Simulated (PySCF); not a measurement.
CH$_{5}$F$_{4}$GeOSi (charge −1): geometry relaxation

- system: CH$_{5}$F$_{4}$GeOSi, charge −1
- method: PBE0-D3(BJ)/ma-def2-SVP geometry optimisation, gas phase (PySCF 2.14.0)

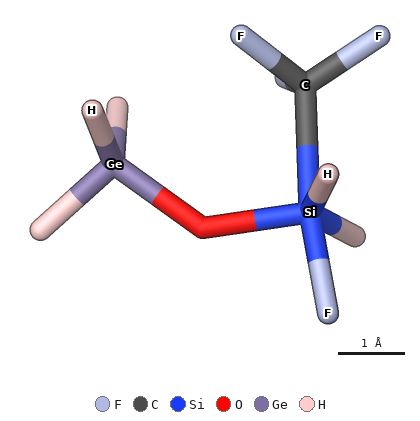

Figure 1. The starting structure (stick view, seen at a tilt). Sticks mark near contacts.

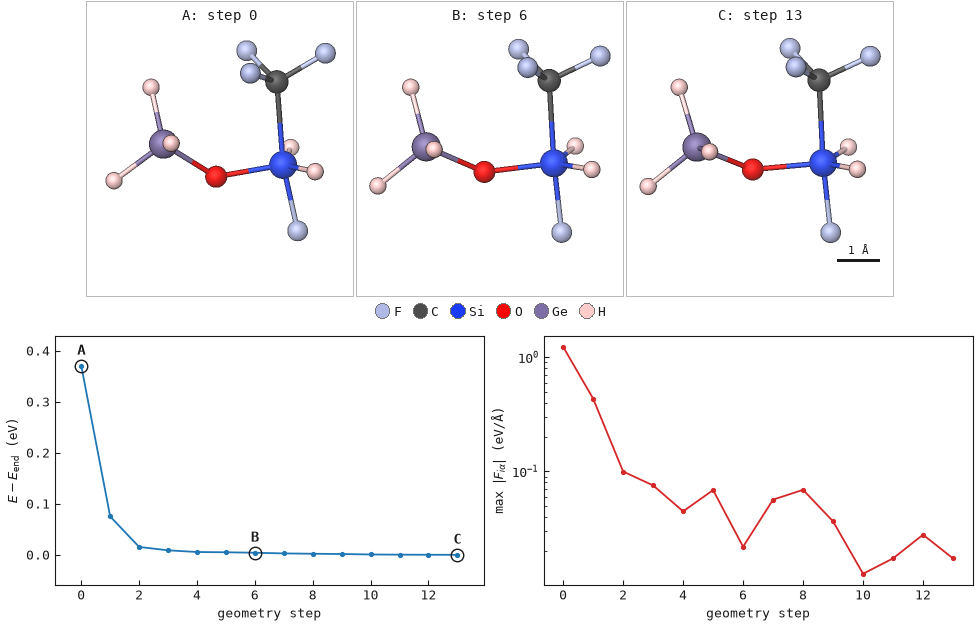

Figure 2. Frames of the relaxation (ball-and-stick view, seen at a tilt) above the curves, on which the letters mark them (steps are counted from 0).

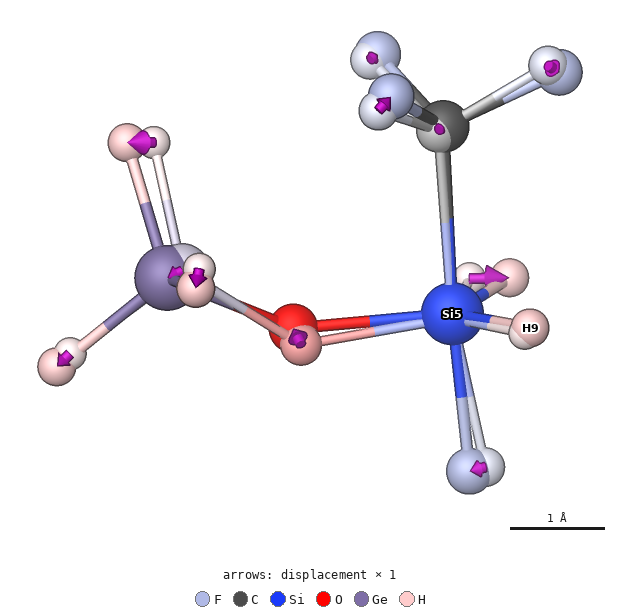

Figure 3. Start (faint) and end (solid) with the displacements as pink arrows, at true length (ball-and-stick view, seen at a tilt). The two geometries are laid on each other by the best rigid fit. The energy falls by 0.371 eV in 13 geometry steps. Largest force component: 1.2 eV/Å at the start, 0.017 eV/Å at the end. The atom that moves furthest after the best rigid fit is H8 (0.44 Å). By element the largest moves are H 0.44 Å, O 0.25 Å, F 0.21 Å, Ge 0.18 Å, C 0.09 Å, Si 0.05 Å. Among the contacts that change: O6–Ge7 1.691 → 1.750 Å, Si5–O6 1.661 → 1.709 Å, Si5–F13 1.685 → 1.732 Å, Ge7–H12 1.500 → 1.545 Å. Among the angles that change: H8–Si5–H9 140.3° → 122.2°, O6–Si5–H8 108.4° → 118.3°, O6–Si5–H9 111.1° → 119.4°. (Atoms are counted from 1 in the order of the input.)

The input and output of the run follow.

### The input
```
{"job": {"xc": "PBE0", "basis": "ma-def2-SVP", "d3": "d3bj", "grid": 1, "kind": "geom"}, "charge": -1, "multiplicity": 1}
F      1.457850     1.432055    -0.026536
C      1.394714     0.104087     0.293556
F      2.681031    -0.214492     0.632787
F      0.726679     0.099222     1.501982
Si     0.482015    -1.092260    -1.127575
O     -1.011804    -0.406736    -0.889052
Ge    -1.748287     0.537751     0.305168
H      1.196743    -0.306942    -2.153330
H      0.704043    -2.222908    -0.201492
H     -1.944973    -0.222741     1.590229
H     -3.120180     0.821502    -0.278432
H     -1.078401     1.856295     0.554252
F     -0.051189    -2.167122    -2.310683
```

The first line tells a small driver script what to run in PySCF; the rest is the geometry in Å.

Launched with:
```bash
OMP_NUM_THREADS=1 python <driver script> task.json out
```

### What the program printed
```
step   0  E = -2880.74659368  max force = 0.023975
step   1  E = -2880.75745082  max force = 0.008430
step   2  E = -2880.75964376  max force = 0.001938
step   3  E = -2880.75988757  max force = 0.001467
step   4  E = -2880.76000889  max force = 0.000869
step   5  E = -2880.76002849  max force = 0.001334
step   6  E = -2880.76006219  max force = 0.000426
step   7  E = -2880.76011147  max force = 0.001101
step   8  E = -2880.76013480  max force = 0.001341
step   9  E = -2880.76015489  max force = 0.000710
step  10  E = -2880.76018631  max force = 0.000246
step  11  E = -2880.76020177  max force = 0.000337
step  12  E = -2880.76020752  max force = 0.000542
step  13  E = -2880.76021273  max force = 0.000336
optimisation converged
```

### Trajectory as extended XYZ (Å, eV, eV/Å), 8 of the 14 frames kept, from step=0 to step=13
```
13
Properties=species:S:1:pos:R:3:forces:R:3 step=0 energy=-78389.10759
F     1.4579    1.4321   -0.0265    0.1042   0.0798  -0.0696
C     1.3947    0.1041    0.2936    0.0654   0.1121   0.0387
F     2.6810   -0.2145    0.6328   -0.0479  -0.1243  -0.1067
F     0.7267    0.0992    1.5020    0.1284  -0.0810   0.1499
Si    0.4820   -1.0923   -1.1276    0.4360   0.3320   0.3171
O    -1.0118   -0.4067   -0.8891    0.0404  -0.5756  -1.0296
Ge   -1.7483    0.5377    0.3052   -1.2329   0.8090   0.8591
H     1.1967   -0.3069   -2.1533    0.7305   0.1453  -0.3566
H     0.7040   -2.2229   -0.2015    0.4604  -0.4932   0.3624
H    -1.9450   -0.2227    1.5902   -0.1063  -0.3440   0.6467
H    -3.1202    0.8215   -0.2784   -0.6695   0.1844  -0.1685
H    -1.0784    1.8563    0.5543    0.3437   0.6776   0.1445
F    -0.0512   -2.1671   -2.3107   -0.2523  -0.7221  -0.7875
13
Properties=species:S:1:pos:R:3:forces:R:3 step=2 energy=-78389.46270
F     1.5180    1.4505   -0.0065   -0.0285  -0.0095  -0.0060
C     1.3936    0.1212    0.2988    0.0997  -0.0306  -0.0258
F     2.6763   -0.2842    0.5422    0.0160   0.0168   0.0351
F     0.8024    0.1265    1.5458    0.0402  -0.0246  -0.0474
Si    0.5164   -1.0812   -1.1215    0.0198  -0.0659  -0.0279
O    -1.0231   -0.3831   -0.8717    0.0151  -0.0164  -0.0059
Ge   -1.8917    0.5723    0.3160   -0.0466   0.0040  -0.0210
H     1.4574   -0.4558   -2.1250   -0.0099   0.0224   0.0490
H     0.9378   -2.2563   -0.2699   -0.0226   0.0298   0.0198
H    -2.0852   -0.2045    1.6396   -0.0092   0.0095  -0.0225
H    -3.2901    0.8333   -0.3019    0.0047  -0.0083  -0.0047
H    -1.2185    1.9348    0.5915   -0.0291  -0.0225  -0.0027
F    -0.0999   -2.1508   -2.3413   -0.0497   0.0953   0.0600
13
Properties=species:S:1:pos:R:3:forces:R:3 step=4 energy=-78389.47263
F     1.4921    1.4523   -0.0381    0.0058   0.0115  -0.0047
C     1.4348    0.1200    0.2736   -0.0101   0.0097  -0.0013
F     2.7412   -0.2353    0.4619    0.0122  -0.0053   0.0086
F     0.8969    0.1030    1.5413    0.0154   0.0005   0.0109
Si    0.5190   -1.0866   -1.1047   -0.0420   0.0321  -0.0169
O    -1.0061   -0.3581   -0.8475    0.0447   0.0208   0.0233
Ge   -1.9157    0.5709    0.3237   -0.0029  -0.0041   0.0029
H     1.4644   -0.4864   -2.1189   -0.0070  -0.0216  -0.0085
H     0.9162   -2.2590   -0.2391   -0.0015  -0.0088  -0.0094
H    -2.1160   -0.2148    1.6402   -0.0084  -0.0104   0.0029
H    -3.3064    0.8113   -0.3162   -0.0075  -0.0015  -0.0024
H    -1.2712    1.9398    0.6274   -0.0086   0.0104   0.0038
F    -0.1546   -2.1325   -2.3065    0.0099  -0.0333  -0.0092
13
Properties=species:S:1:pos:R:3:forces:R:3 step=6 energy=-78389.47408
F     1.4977    1.4679   -0.1169    0.0053  -0.0075  -0.0061
C     1.4725    0.1414    0.2233    0.0012  -0.0007   0.0094
F     2.7911   -0.1935    0.3646    0.0059   0.0009  -0.0031
F     0.9903    0.1426    1.5129   -0.0219   0.0044  -0.0060
Si    0.5073   -1.0968   -1.0912   -0.0071   0.0201   0.0052
O    -0.9906   -0.3271   -0.8138   -0.0102   0.0198  -0.0067
Ge   -1.9299    0.5667    0.3576    0.0064  -0.0105   0.0005
H     1.4330   -0.5481   -2.1493    0.0067  -0.0053  -0.0186
H     0.9058   -2.2527   -0.2041    0.0078   0.0023   0.0049
H    -2.1275   -0.2412    1.6619    0.0065  -0.0044   0.0030
H    -3.3193    0.7890   -0.2924   -0.0009   0.0011   0.0070
H    -1.3176    1.9453    0.6872    0.0041  -0.0006   0.0051
F    -0.2167   -2.1675   -2.2427   -0.0038  -0.0196   0.0053
13
Properties=species:S:1:pos:R:3:forces:R:3 step=7 energy=-78389.47542
F     1.5261    1.4767   -0.1963   -0.0090  -0.0010  -0.0003
C     1.4851    0.1615    0.1815    0.0125   0.0058  -0.0081
F     2.7999   -0.1854    0.3287    0.0037  -0.0011  -0.0007
F     1.0054    0.2037    1.4715   -0.0082   0.0030  -0.0051
Si    0.4952   -1.1019   -1.0861    0.0100  -0.0566  -0.0030
O    -0.9920   -0.3168   -0.8009   -0.0253   0.0323  -0.0234
Ge   -1.9264    0.5612    0.3860    0.0090  -0.0148   0.0138
H     1.3977   -0.5882   -2.1827   -0.0022   0.0027   0.0091
H     0.9098   -2.2363   -0.1768    0.0024   0.0155   0.0024
H    -2.1073   -0.2633    1.6830    0.0069   0.0075  -0.0008
H    -3.3232    0.7835   -0.2480    0.0015   0.0008   0.0032
H    -1.3199    1.9407    0.7255    0.0030  -0.0066  -0.0021
F    -0.2538   -2.2098   -2.1885   -0.0042   0.0125   0.0148
13
Properties=species:S:1:pos:R:3:forces:R:3 step=9 energy=-78389.47661
F     1.5304    1.4935   -0.3569   -0.0083   0.0055   0.0044
C     1.4991    0.2031    0.0950    0.0011   0.0066  -0.0013
F     2.8169   -0.1352    0.2344    0.0024  -0.0043  -0.0024
F     1.0456    0.3185    1.3914    0.0046  -0.0035   0.0001
Si    0.4687   -1.1297   -1.0632    0.0059  -0.0365  -0.0058
O    -0.9986   -0.2999   -0.7915   -0.0135   0.0127  -0.0139
Ge   -1.9086    0.5554    0.4319    0.0071  -0.0035  -0.0083
H     1.3334   -0.6971   -2.2234   -0.0014   0.0017   0.0216
H     0.9096   -2.2039   -0.0951   -0.0067   0.0057   0.0076
H    -2.0441   -0.2831    1.7250    0.0065   0.0060   0.0009
H    -3.3245    0.7731   -0.1608    0.0017  -0.0054   0.0022
H    -1.3062    1.9378    0.7664   -0.0005  -0.0028  -0.0050
F    -0.3258   -2.3069   -2.0563    0.0010   0.0176  -0.0002
13
Properties=species:S:1:pos:R:3:forces:R:3 step=11 energy=-78389.47788
F     1.5085    1.4890   -0.3358    0.0078   0.0040  -0.0008
C     1.4891    0.1974    0.1130   -0.0004   0.0082   0.0045
F     2.8099   -0.1326    0.2450   -0.0003  -0.0036   0.0012
F     1.0421    0.3068    1.4120   -0.0073   0.0006   0.0037
Si    0.4676   -1.1395   -1.0492   -0.0026   0.0096  -0.0033
O    -0.9975   -0.2872   -0.8302    0.0173  -0.0067   0.0037
Ge   -1.9019    0.5685    0.3985   -0.0057   0.0113  -0.0027
H     1.3693   -0.7281   -2.1874    0.0022  -0.0081  -0.0030
H     0.8660   -2.2027   -0.0514   -0.0057  -0.0052  -0.0010
H    -2.0109   -0.2530    1.7045    0.0032  -0.0024   0.0004
H    -3.3274    0.7628   -0.1782   -0.0016  -0.0005   0.0015
H    -1.3074    1.9603    0.7062   -0.0058   0.0002  -0.0002
F    -0.3128   -2.3168   -2.0504   -0.0011  -0.0073  -0.0040
13
Properties=species:S:1:pos:R:3:forces:R:3 step=13 energy=-78389.47818
F     1.5491    1.4677   -0.3154    0.0037  -0.0031  -0.0020
C     1.4917    0.1797    0.1408   -0.0040  -0.0080  -0.0008
F     2.8021   -0.1801    0.2998   -0.0019   0.0018   0.0003
F     1.0233    0.3084    1.4305   -0.0073   0.0026   0.0018
Si    0.4662   -1.1477   -1.0333    0.0011   0.0173   0.0011
O    -0.9823   -0.2564   -0.8661    0.0097   0.0068   0.0124
Ge   -1.9020    0.5970    0.3540   -0.0029   0.0010  -0.0081
H     1.4099   -0.7747   -2.1497    0.0020  -0.0030  -0.0075
H     0.8071   -2.2069   -0.0106   -0.0001  -0.0049   0.0026
H    -1.9955   -0.2076    1.6710   -0.0007  -0.0031   0.0001
H    -3.3313    0.7614   -0.2229   -0.0002   0.0011  -0.0008
H    -1.3291    2.0027    0.6400   -0.0002   0.0003   0.0028
F    -0.3146   -2.3188   -2.0422    0.0009  -0.0087  -0.0020
```

### Results in brief

| quantity | value |
| --- | --- |
| outcome | converged |
| total energy | −2880.760213 hartree |
| point group | C1 |
| hardware | 1 CPU thread, shared host |
| wall time | 6.8 min |
| peak memory | 1 GiB |

Hardware: one thread of Intel Xeon Platinum 8375C. The machine was shared with other jobs.
